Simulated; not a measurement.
# Single-point calculation of CmAs

- system: CmAs (Fm-3m, 2 atoms in the cell)
- method: DFT PBE+U, scalar-relativistic, plane waves, PAW, Ueff = 2 eV on Cm f, spin-polarised

It belongs to a series of runs on one base structure; here: start for the hybrid run. Figures and captions count atoms from 1; the log counts them from 0 in places.

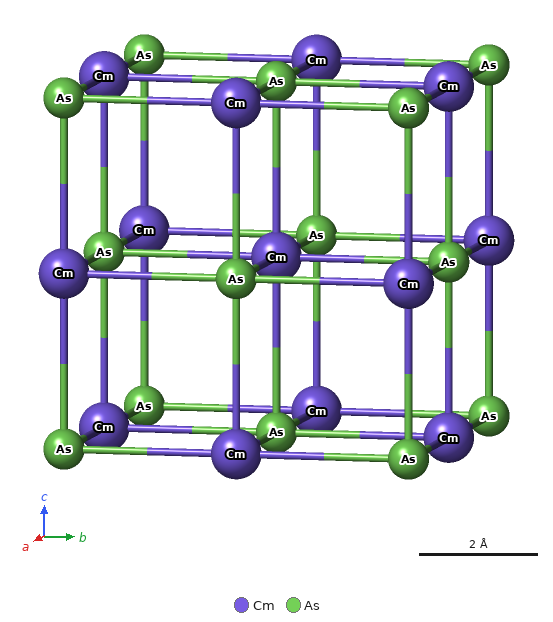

Fig. 1: The input geometry (ball-and-stick view of the cell 4 times as large as that of the calculation, set on its symmetry axes, seen slightly off an axis).

The input
```yaml
crystal:
  lattice:
    - [0.0, 3.0095660545, 3.0095660545]
    - [3.0095660545, 0.0, 3.0095660545]
    - [3.0095660545, 3.0095660545, 0.0]
  atoms:
    - { symbol: Cm, position: [0.5, 0.5, 0.5], spin: 7.55 }
    - { symbol: As, position: [0.0, 0.0, 0.0] }
basis:
  ecutwfc: 420
  ecutrho_ratio: 4
kpoints:
  mp_grid: { grid: [6, 6, 6] }
hamiltonian:
  xc: pbe
  hubbard:
    sites:
      - { species: Cm, l: f, u_eff: 2.0, starting_ns: start.occupation_matrices }
    ns_hold: { iters: 6 }
scf:
  occupations: { method: gaussian, width: 0.05 }
  lower_state_search: "off"
output:
  forces: true
  stress: true
  eigenvalues: true
  populations: true
  hubbard: { sites: [{ species: Cm, l: f }] }
  write_density: true
  write_potential: true
  elf: true
  volumetric_format: npy
magnetization:
  spin_polarized: true
```

Launch command:
```bash
dft run input.yaml --threads 4 --pin off --max-ram 8192MiB --backend cpu --events-out ev --progress --plain --runs-dir out
```

Log
```
Cm: projections on atomic orbitals take those of the free atom [Xe 4f14 5d10] 5f7 6s2 6p6 6d1 7s2, of charge +0.00 (hamiltonian.pseudopotentials.projection_atoms); the dataset's partial waves leave at most 1.5e-4 of an orbital's norm unspanned inside its sphere
As: projections on atomic orbitals take those of the free atom [Ar] 3d10 4s2 4p3, of charge +0.00 (hamiltonian.pseudopotentials.projection_atoms); the dataset's partial waves leave at most 1.7e-6 of an orbital's norm unspanned inside its sphere
hamiltonian.hubbard.sites[].starting_ns: atoms 0 take their starting occupation matrices from start.occupation_matrices, whose run converged (SHA-256 )
Engine: dft, aarch64-unknown-linux-gnu
Pseudopotentials: kind: paw
Pseudopotential: Cm, paw, valence charge 18, recommended cutoff 420 eV (normal), Cm.paw
Pseudopotential: As, paw, valence charge 15, recommended cutoff 420 eV (normal), As.paw
Functional definition: PBE
  parameter kappa = 0.804
  parameter beta = 0.06672455060314922
  exchange = pbe_x(kappa = kappa, mu = beta*pi^2/3)
  correlation = pbe_c(beta = beta)
Crystal: 2 atoms, lattice volume = 54.518 Å³
Basis set: ecut = 420 eV, 1067 PW (Γ), exchange–correlation on 60×60×60 points (8 copies of the dense FFT grid, shifted against one another)
Bands: 25, of which v1, the nominal top of the filled ones, is band 17 counted from 1 (16 counted from 0)
Symmetry: 48 space group operations
Space group: Fm-3m (ITA 225), of the structure as read, at distance tolerance 3.8e-5 Å
Magnetic group: BNS 225.116 (UNI 1618), of the structure as read, at distance tolerance 3.8e-5 Å
k-points: 16 of 216
Non-local potential: Cm, projectors of the file, l = 0: 3, l = 1: 2, l = 2: 2, l = 3: 3
Non-local potential: As, projectors of the file, l = 0: 2, l = 1: 2, l = 2: 3, l = 3: 1
PAW form: soft (Blöchl's): semilocal exchange-correlation on the pseudo side does not see the compensation charge
PAW one-centre angular grid: Cm, 590 points (default); XC on 64 Gauss nodes
PAW one-centre angular grid: As, 590 points (default); XC on 64 Gauss nodes
Initial density: superposition of atomic densities (chi_scale 0.1, normalization cell, long waves kept (reshape's long-wave potential 0.00 eV rms))
Starting moments: Σ|m| = 7.55 μB on 1 of 2 sites
Initial wavefunctions: pseudopotential atomic-orbital guess
Functional: x = pbe(κ = 0.804, μ = 0.2195149727645171), c = pbe(β = 0.06672455060314922)
SCF iter   1: F=—  HF=-21051.938369 eV  |F-HF|=—  |Δ(HF+E_count)|=         —  Δρ=1.19e-1 (↑1.19e-1 ↓9.37e-2)  dr2=2.23e0  dr2_m=5.40e0  M=7.000 μB ∫|m|=7.155 μB  β_m=1.00  ethr=3.10e-3  ⟨swp⟩=5.8  Hψ=2976  notcnv=0
preconditioner: auto → none  [insulator: Δε(μ)=0.054 eV  Ē_g=11.656 eV  σ=0.050 eV  W_gap=0.54  n_scr=14 (ndim 8)  ℏωp=23.0 eV  f_vac=0.000  D(μ)=0.65/eV (n_scr^D=0)  ε∞_Penn≈4.9]
SCF iter   2: F=—  HF=-21049.976530 eV  |F-HF|=—  |Δ(HF+E_count)|=    1.96e0  Δρ=3.13e-2 (↑1.60e-2 ↓3.13e-2)  dr2=3.40e-1  dr2_m=2.05e-1  M=7.000 μB ∫|m|=7.241 μB  β_m=1.00  ethr=3.10e-3  ⟨swp⟩=2.8  Hψ=1905  notcnv=0  defer=57
preconditioner: auto → Kerker (q_TF=auto, 2.509 Å⁻¹)  [metal: Δε(μ)=0.139 eV  Ē_g=11.662 eV  σ=0.050 eV  W_gap=0.50  n_scr=14 (ndim 8)  ℏωp=23.0 eV  f_vac=0.000  D(μ)=0.63/eV (n_scr^D=0)]
spin=Collinear: Kerker preconditioning applied to the charge; magnetization (m = ρ↑ − ρ↓) channel mixes plain (no charge-response kernel on spin).
SCF iter   3: F=—  HF=-21050.969868 eV  |F-HF|=—  |Δ(HF+E_count)|=   9.93e-1  Δρ=1.06e-2 (↑9.71e-3 ↓1.06e-2)  dr2=1.45e-1  dr2_m=2.02e-3  M=6.998 μB ∫|m|=7.232 μB  β_m=1.00  ethr=1.03e-3  ⟨swp⟩=2.0  Hψ=1457  notcnv=0  defer=58
SCF iter   4: F=—  HF=-21051.866294 eV  |F-HF|=—  |Δ(HF+E_count)|=   8.96e-1  Δρ=2.89e-3 (↑2.89e-3 ↓2.02e-3)  dr2=9.81e-3  dr2_m=1.94e-4  M=7.000 μB ∫|m|=7.231 μB  β_m=1.00  ethr=4.38e-4  ⟨swp⟩=2.0  Hψ=1329  notcnv=0  defer=58
SCF iter   5: F=—  HF=-21052.448938 eV  |F-HF|=—  |Δ(HF+E_count)|=   5.83e-1  Δρ=1.64e-3 (↑1.64e-3 ↓1.48e-3)  dr2=4.55e-3  dr2_m=7.58e-5  M=7.000 μB ∫|m|=7.235 μB  β_m=1.00  ethr=2.97e-5  ⟨swp⟩=2.5  Hψ=1608  notcnv=0  defer=58
SCF iter   6: F=—  HF=-21052.694712 eV  |F-HF|=—  |Δ(HF+E_count)|=   2.46e-1  Δρ=2.08e-3 (↑2.08e-3 ↓5.21e-4)  dr2=2.72e-3  dr2_m=3.59e-4  M=6.999 μB ∫|m|=7.239 μB  β_m=1.00  ethr=1.38e-5  ⟨swp⟩=2.0  Hψ=1503  notcnv=0  defer=58
SCF iter   7: F=—  HF=-21052.818975 eV  |F-HF|=—  |Δ(HF+E_count)|=   1.24e-1  Δρ=6.08e-4 (↑6.08e-4 ↓3.38e-4)  dr2=3.10e-4  dr2_m=2.82e-5  M=6.999 μB ∫|m|=7.240 μB  β_m=0.30  ethr=8.25e-6  ⟨swp⟩=2.0  Hψ=1457  notcnv=0  defer=58
Mixer restart at iter 7: flushing history
spin-set hold released at iteration 7 (site moments contracting): the magnetisation degrees of freedom join the quasi-Newton model from the next iteration; the mixer history was flushed
SCF iter   8: F=—  HF=-21052.874212 eV  |F-HF|=—  |Δ(HF+E_count)|=         —  Δρ=4.72e-4 (↑4.72e-4 ↓3.37e-4)  dr2=2.30e-4  dr2_m=1.19e-5  M=6.999 μB ∫|m|=7.240 μB  β_m=0.30  ethr=9.38e-7  ⟨swp⟩=2.5  Hψ=1394  notcnv=0  defer=58
SCF iter   9: F=—  HF=-21052.901419 eV  |F-HF|=—  |Δ(HF+E_count)|=   2.72e-2  Δρ=3.24e-4 (↑3.24e-4 ↓3.12e-4)  dr2=1.36e-4  dr2_m=6.54e-6  M=6.999 μB ∫|m|=7.241 μB  β_m=0.65  ethr=6.98e-7  ⟨swp⟩=2.0  Hψ=1291  notcnv=0  defer=58
SCF iter  10: F=—  HF=-21052.928306 eV  |F-HF|=—  |Δ(HF+E_count)|=   2.69e-2  Δρ=1.94e-4 (↑1.94e-4 ↓7.73e-5)  dr2=2.13e-5  dr2_m=6.57e-6  M=6.999 μB ∫|m|=7.243 μB  β_m=0.77  ethr=4.12e-7  ⟨swp⟩=3.0  Hψ=1573  notcnv=0  defer=58
SCF iter  11: F=—  HF=-21052.928318 eV  |F-HF|=—  |Δ(HF+E_count)|=   1.18e-5  Δρ=4.53e-5 (↑4.53e-5 ↓3.41e-5)  dr2=2.91e-6  dr2_m=2.97e-7  M=6.999 μB ∫|m|=7.243 μB  β_m=0.88  ethr=6.46e-8  ⟨swp⟩=2.1  Hψ=1161  notcnv=0  defer=58
SCF iter  12: F=—  HF=-21052.928320 eV  |F-HF|=—  |Δ(HF+E_count)|=   1.87e-6  Δρ=2.78e-5 (↑2.78e-5 ↓1.41e-5)  dr2=8.81e-7  dr2_m=4.31e-8  M=6.999 μB ∫|m|=7.243 μB  β_m=0.81  ethr=8.83e-9  ⟨swp⟩=2.5  Hψ=1258  notcnv=0  defer=58
SCF iter  13: F=—  HF=-21052.928320 eV  |F-HF|=—  |Δ(HF+E_count)|=   1.40e-7  Δρ=8.71e-6 (↑8.71e-6 ↓6.15e-6)  dr2=1.19e-7  dr2_m=4.11e-9  M=6.999 μB ∫|m|=7.243 μB  β_m=0.90  ethr=2.67e-9  ⟨swp⟩=2.0  Hψ=1258  notcnv=0  defer=58
SCF iter  14: F=-21052.928320 eV  HF=-21052.928320 eV  |F-HF|=1.30e-8  |Δ(HF+E_count)|=   9.69e-8  Δρ=3.11e-6 (↑2.93e-6 ↓3.11e-6)  dr2=2.80e-8  dr2_m=3.14e-11  M=6.999 μB ∫|m|=7.243 μB  ethr=3.03e-10  ⟨swp⟩=11.7  Hψ=4666  notcnv=0
SCF 1 converged in 14 iterations: F = -21052.928320 eV  dr2 = 2.80e-8
  greatest PAW one-centre occupation: 0.999 electrons in one spin orbital (limit 2), on the As atom at site 1 (counted from 0), in its partial waves of l = 2
```

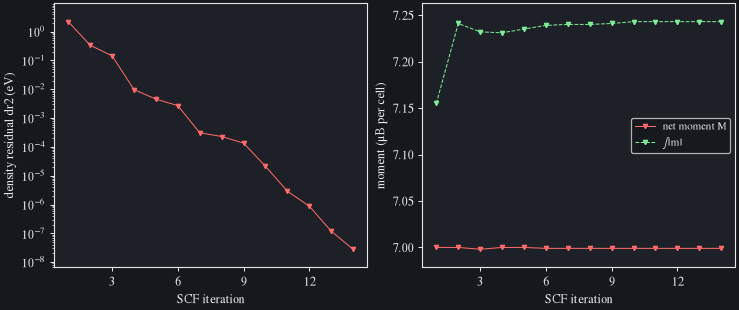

Fig. 2: Convergence of the self-consistent field: density residual dr2 and magnetic moment against the SCF iteration. The residual falls at every step. The net moment stays at 7.0 μB per cell.

```
SCF converged after 14 iterations
Magnetization: 6.9994 μB (19.9997 up, 13.0003 down)
Absolute magnetization: 7.2397 μB (∫|ρ↑−ρ↓|, with the PAW one-centre terms)
Spin contamination: 0.0477 ħ² per cell (⟨S²⟩ above its minimum at these occupations)
Per-site moments (μB) at R_I (Å): [(6.818503166422705, 1.24144599748125), (-0.11466372426112713, 1.24144599748125)]
Free energy (F): -21052.928320 eV
Harris-Foulkes:  -21052.928320 eV  (|F-HF|=1.30e-8)
Internal energy: -21052.927510 eV  (E = F + TS)
E sigma→0 (E₀):  -21052.927915 eV
Entropy (-TS):   -0.000810 eV (-0.405 meV/atom)
Fermi energy:    12.106944 eV
--- Per-component energies (eV) ---
  E_band       = -225.771270
  E_kinetic    = 458.510057
  E_local      = -3551.628780  (includes V_loc(G=0)·N_el)
  E_nonlocal   = 111.032774
  E_hartree    = 1640.417141
  E_xc         = -255.300889
  E_vxc        = -271.549892  (∫ρ·V_xc dr)
  E_hubbard    = 0.139086  (on-site DFT+U / exact-exchange correction)
  E_vhub       = -6.819103  (the Hubbard potential's part of the band-sum identity)
  E_paw        = -15741.379676  (= ΣΔE_a)
  E_vpaw       = -246.146280  (= ΣTr[D̂ρ^β])
  E_aug_tail   = 0.000011  (compensation charges beyond the density's cutoff)
  E_ewald      = -3714.717233
  E_smearing   = -0.000810  (= −TS)
  E_closure    = 0.000000  (closes the sum)
  Σ components = -21052.928320   (vs F -21052.928320, Δ=0.00e0)
--- Specified on-site occupations, and those of the state reported ---
  electrons in the specified blocks: 7.0967 specified, 7.0973 found
  site 0 (l=f) ↑: largest change of an orbital's occupation 0.0005; electrons 6.9754 specified, 6.9776 found; spectral distance 0.0010
  site 0 (l=f) ↓: largest change of an orbital's occupation 0.0003; electrons 0.1213 specified, 0.1197 found; spectral distance 0.0007
--- Forces (eV/Å), atoms counted from 1 ---
  atom   1  Cm     0.00000000    -0.00000000    -0.00000000
  atom   2  As    -0.00000000     0.00000000     0.00000000
  max |Σ_I F_I| component: 7.01e-29 eV/Å
--- Stress (GPa, compression-positive) ---
       -2.134638      -0.000000      -0.000000
        0.000000      -2.134638       0.000000
       -0.000000      -0.000000      -2.134638
  P = ⅓ Tr σ = -2.1346 GPa (-21.346 kbar)
--- Band table (eV; the first three rows and the last of 32) ---
  k-point 0 ↑: bands = ["-39.7654", "-22.2447", "-22.2447", "-22.2328", "-22.2328", "-22.2328", "-9.5705", "-9.5705", "-9.5705", "1.3125", "7.8477", "7.8477", "7.8477", "7.9943", "8.1766", "8.1766", "8.1766", "13.0783", "13.0783", "13.0783", "13.2892", "13.2892", "13.2892", "14.2216", "14.2216"]
  k-point 1 ↑: bands = ["-39.7643", "-22.2449", "-22.2449", "-22.2327", "-22.2327", "-22.2327", "-9.6360", "-9.5751", "-9.5751", "1.6302", "7.8049", "7.8959", "7.8959", "8.0173", "8.1402", "8.1402", "8.1782", "10.8911", "11.6720", "11.6720", "13.7301", "13.8382", "13.8382", "16.0171", "16.0171"]
  k-point 2 ↑: bands = ["-39.7623", "-22.2453", "-22.2453", "-22.2327", "-22.2325", "-22.2325", "-9.7623", "-9.5843", "-9.5843", "2.3596", "7.7121", "8.0162", "8.0162", "8.0632", "8.0832", "8.0832", "8.1814", "8.9565", "10.4727", "10.4727", "14.4536", "14.9905", "14.9905", "17.9745", "18.5378"]
  k-point 15 ↓: bands = ["-35.9513", "-22.2639", "-22.2632", "-22.2519", "-22.2513", "-22.2510", "-7.0442", "-6.9591", "-6.9305", "2.3784", "10.0972", "10.2989", "10.6693", "13.2658", "13.8236", "13.9409", "13.9755", "14.0020", "14.1111", "14.2520", "15.1392", "16.1661", "17.1304", "18.1883", "18.3794"]
Occupation matrices written to [file]
--- Löwdin populations: 2 sites ---
  site symbol       q [e]    m [muB]
     0     Cm     17.6264     7.1769
     1     As     15.3398    -0.1847
  spilling = 0.001021 (of n_electrons = 33.000000)
--- Occupation matrices: 1 shell (run DFT+U table (all-electron-ortho-atomic); ε = 5.33e-4) ---
  Cm0 f_5F: site group Oh (m-3m)
  Cm0 f_5F up     Tr n = 6.9776  λ = 0.995 0.995 0.995 0.998 0.998 0.998 0.999  [3× z3 0.33 (T1u 1.00) T1u(1.00) | 3× z(x2-y2) 0.33 (T2u 1.00) T2u(1.00) | xyz 1.00 (A2u 1.00) A2u(1.00)]
  Cm0 f_5F dn     Tr n = 0.1197  λ = 0.001 0.011 0.011 0.011 0.029 0.029 0.029  [xyz 1.00 (A2u 1.00) A2u(1.00) | 3× z(x2-y2) 0.33 (T2u 1.00) T2u(1.00) | 3× z3 0.33 (T1u 1.00) T1u(1.00)]
  specified occupation → Cm0 f_5F up: matrix, ‖Δ‖_F = 0.0010, Tr Δ = -0.0022, displaced = 0.0011, d_λ = 0.0010; orbital distance = 0.0000
  specified occupation → Cm0 f_5F dn: matrix, ‖Δ‖_F = 0.0007, Tr Δ = +0.0016, displaced = 0.0008, d_λ = 0.0007; orbital distance = 0.0000
  Tr n, λ and their labels are of the run-group-symmetrised matrices; stabiliser: 48 of 96 elements of G0×{1,Θ} (closed), max defect 3.9e-15 at τ = 1.1e-4
```

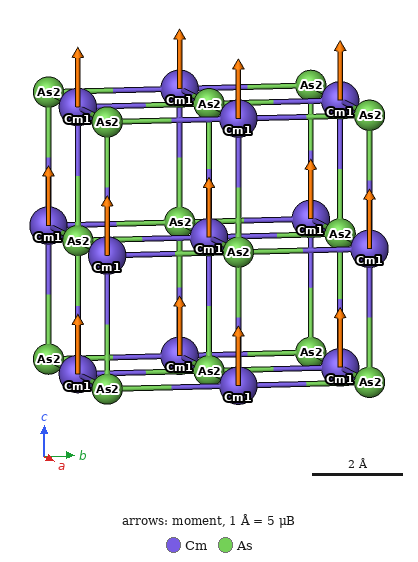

Fig. 3: Magnetic moments of the sites as orange arrows (ball-and-stick view of the cell 4 times as large as that of the calculation, set on its symmetry axes, seen slightly off an axis; atoms are numbered from 1 in the order of the input); small moments hardly show. The run is collinear, so the axis drawn is arbitrary. Site moments: Cm1 (6.82 μB); As2 (−0.11 μB). They are counted near the atoms and needn't add up to the moment of the cell.

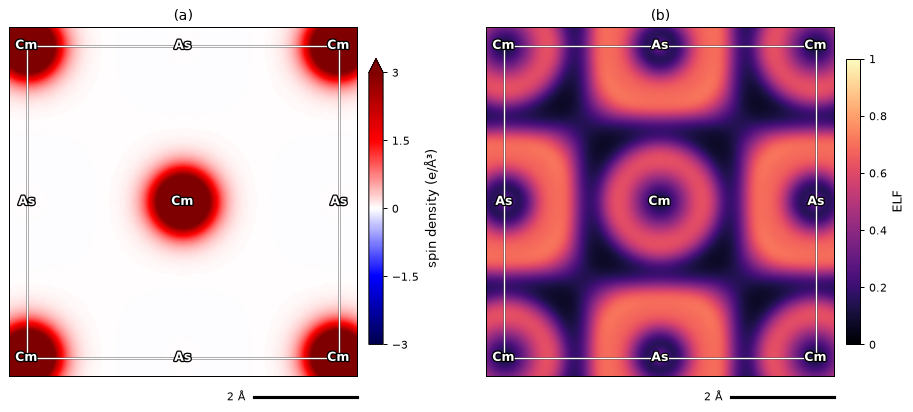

Fig. 4: (a) spin density (up minus down); (b) ELF on the (010) plane of the conventional cell. The section cuts through Cm and As sites. Cm–As (3.01 Å): the ELF peaks at about 0.70 in the valence shell of As, 1.1 Å from its nucleus, and drops to about 0.20 between the two atoms (a polar contact without a shared pair, in a metal). The strong features right at Cm lie inside the PAW spheres (semicore, d or f shells) and say nothing about bonding. The cell of the calculation (2 atoms) carries 7.0 μB net. The fields are those of the smooth PAW valence density.

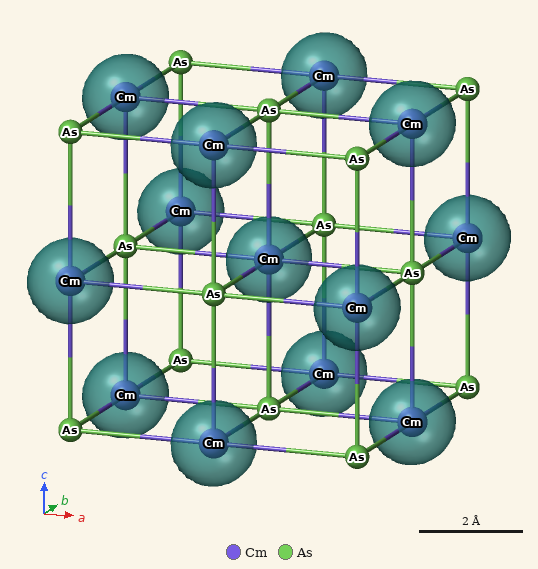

Fig. 5: Isosurface of the magnetisation density (up minus down) at +0.6 e/Å³ (teal), seen slightly off an axis. Sticks mark near contacts. The outline is the cell set on symmetry axes. The cell of the calculation (2 atoms) carries 7.0 μB net.

Summary

```csv
quantity,value
outcome,converged
space group (tolerance 0.01 Å),Fm-3m (225)
electrons treated,33
free energy,−21052.9283 eV
Fermi energy,12.107 eV
gap on the k-point mesh,none (metallic)
net moment of the cell,7.00 μB
integrated absolute moment,7.24 μB
pressure,−2.13 GPa
largest force (length of the vector),under 0.001 eV/Å
hardware,"4 threads of Arm Neoverse V2, 24 GiB of memory available, shared host"
wall time,1.5 s (CPU time 5.1 s)
peak memory,0.4 GiB
```

Notes

The electronic state found may not be the lowest one. DFT+U on an f shell has many self-consistent states, and spin–orbit coupling is left out here.
